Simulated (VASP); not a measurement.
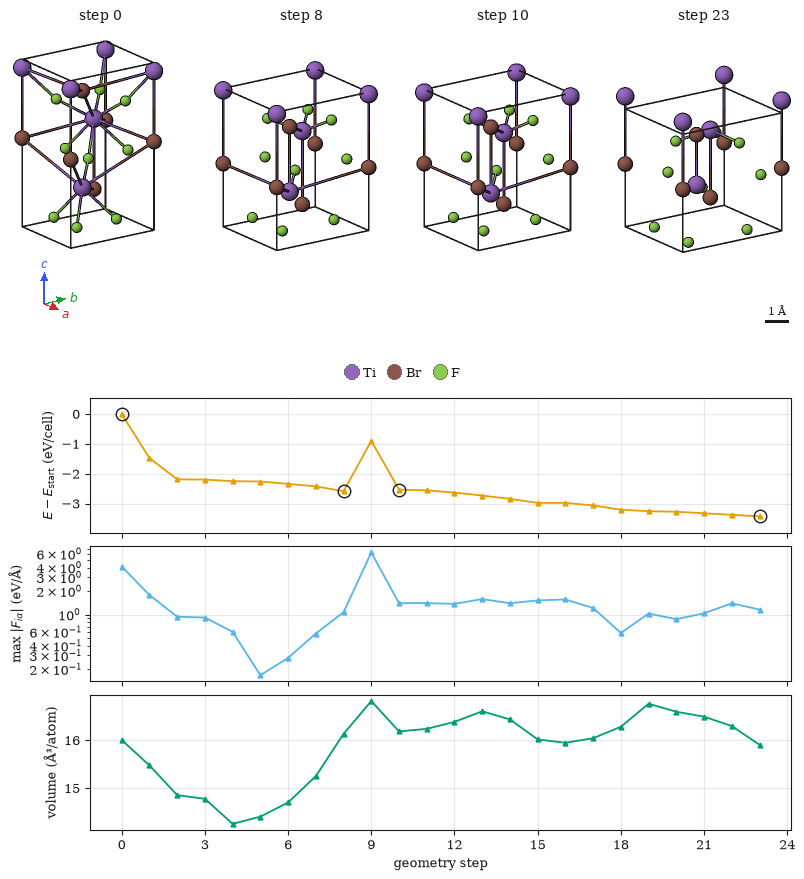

Frames of a relaxation of a crystal of TiBrF₃ (a generated structure, set up in R3m), marked on the history of the run. The picture is a ball-and-stick view of the conventional cell (3 times the calculation's cell), seen slightly off an axis. Lengths and directions refer to the drawn axes.

The run lets cell and atoms move.

These are results of Kohn-Sham DFT of a periodic cell, PBE, VASP PAW PBE potentials, recommended (VASP 6.6.1), not measurements.

The input:
```
PREC = Normal ; ENCUT = 520
EDIFF = 1E-4 ; ISMEAR = 0
SIGMA = 0.15 ; LREAL = False
LASPH = True ; NELM = 60
ALGO = Fast ; ISIF = 3
LWAVE = False ; LCHARG = False
GGA = PE ; IBRION = 2
NSW = 24 ; EDIFFG = -0.08
```

Launched with:
```bash
cat potpaw_PBE.64/Ti_sv/POTCAR potpaw_PBE.64/Br/POTCAR potpaw_PBE.64/F/POTCAR > POTCAR
mpirun -np 1 vasp_std > vasp.out
```

### What happens along the run?

The relaxation stopped without meeting its thresholds, so the last structure isn't shown to be converged. The atom that moves furthest relative to the cell is the Ti atom (0.84 Å along +c). By element the largest moves are Ti 0.84 Å, F 0.56 Å, Br 0.01 Å. Cell: a = b 6.013 → 7.142 Å (+18.8 %), c 7.667 → 5.401 Å (−29.6 %). Volume −0.6 %. Some distances before and after: Br–Ti 4.435 → 2.298 Å, F–Ti 2.260 → 3.295 Å, Br–Ti 3.537 → 4.325 Å, F–Ti 2.084 → 1.728 Å. New near contacts form, among them: Br–Ti (4.43 → 2.30 Å). Near contacts open, among them: F–Ti (2.26 → 3.30 Å). Bond angles that change, for instance: Br–Ti–F 119.0° → 76.3°, F–Ti–F 98.5° → 114.6°. The space group stays R3m (No. 160). After 23 geometry steps the energy has fallen by 3.426 eV per cell of the calculation. Largest force component: 4.1 eV/Å at the start, 1.2 eV/Å at the end. Pressure: −2.30 GPa at the start and 10.15 GPa at the end. From step 0 to 8: the Br atom moves most (0.46 Å), volume +0.8 %, energy −2.585 eV per cell of the calculation. From step 8 to 10: the Ti atom moves most (0.05 Å), volume +0.3 %, energy +55.6 meV per cell of the calculation. From step 10 to 23: the Ti atom moves most (0.69 Å), volume −1.7 %, energy −0.897 eV per cell of the calculation.

```csv
step,"E − E(0), meV/atom","largest force component, eV/Å","pressure, GPa","volume, Å³/atom"
0,0.00,4.1261,-2.30,16.006
1,-294.21,1.7795,-4.84,15.476
2,-436.99,0.9409,-2.61,14.855
3,-438.75,0.9173,-1.91,14.778
4,-449.22,0.6024,5.07,14.256
5,-451.68,0.1675,3.12,14.406
6,-467.63,0.2790,2.57,14.702
7,-483.95,0.5730,0.84,15.252
8,-516.91,1.0742,-2.33,16.134
9,-179.61,6.2427,-7.12,16.818
10,-505.79,1.3993,-4.68,16.186
11,-510.98,1.4045,-4.61,16.239
12,-526.01,1.3738,-4.89,16.385
13,-545.67,1.5813,-5.53,16.606
14,-567.79,1.3989,-3.55,16.437
15,-594.80,1.5190,2.77,16.018
16,-595.24,1.5633,3.64,15.948
17,-611.68,1.2146,3.15,16.043
18,-640.54,0.5823,1.43,16.283
19,-650.60,1.0320,-3.36,16.764
20,-654.20,0.8738,-1.71,16.596
21,-664.52,1.0401,0.76,16.494
22,-674.66,1.3943,5.05,16.297
23,-685.26,1.1595,10.15,15.907
```

Time and hardware: the PBE cell relaxation behind this (5 atoms in its input) lasted 90 s of wall time on one MPI rank of Intel Xeon 6975P-C (Granite Rapids). The host was shared, so the time is rough.
